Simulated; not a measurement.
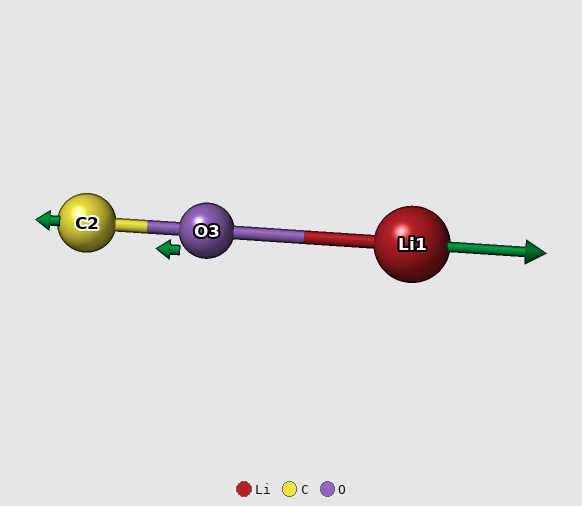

The arrows show one normal mode. State: charge +1, singlet. Harmonic vibrations computed with RKS PBE0-D4/def2-TZVP at a stationary point of the same level.

What kind of motion is it?

Answer. Mostly Li–O stretching.

At what wavenumber does it lie?

Answer. 379 cm⁻¹; it is mode 3 of 4 counted from the lowest.

Cost: the PBE0-D4/def2-TZVP vibrational analysis behind this (3 atoms in its input) took 3.9 s of wall time on 2 threads (processor not recorded). The program was a development build.
